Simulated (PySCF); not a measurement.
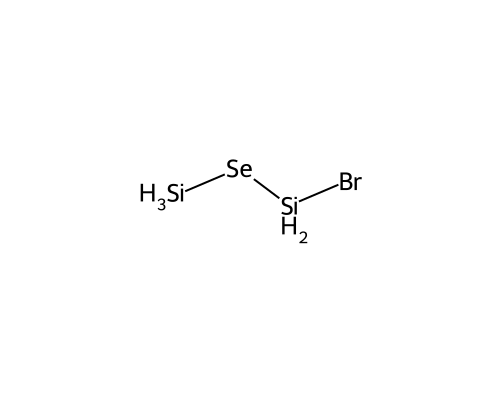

Computed geometry: GFN2-xTB optimisation. No frequency run is at hand to confirm it as a minimum. Level of theory: CAM-B3LYP/def2-SVPD, gas phase (PySCF 2.14.0). Excitations: vertical, linear response.

What does the calculation give?

The species is BrH₅SeSi₂ (`[SiH3][Se][SiH2]Br`).
- dipole moment: 1.18 D
- HOMO energy (Kohn–Sham orbital): −8.38 eV
- LUMO energy (Kohn–Sham orbital): 0.16 eV
- HOMO–LUMO gap: 8.55 eV
- mean static polarisability: 103.2 bohr³
- lowest vertical singlet excitation: 5.31 eV
- its oscillator strength: 0.008
- brightest of the 8 lowest singlets: 6.95 eV
- its oscillator strength: 0.12

The geometry is semi-empirical. Around Br, Se, Si such bond lengths and angles can be off by a tenth of an ångström or more and by several degrees, and values that hang on the shape move with them.

Time and hardware: the TDDFT CAM-B3LYP/def2-SVPD run behind this (9 atoms in its input) took 73 s of wall time on one thread (processor not recorded).
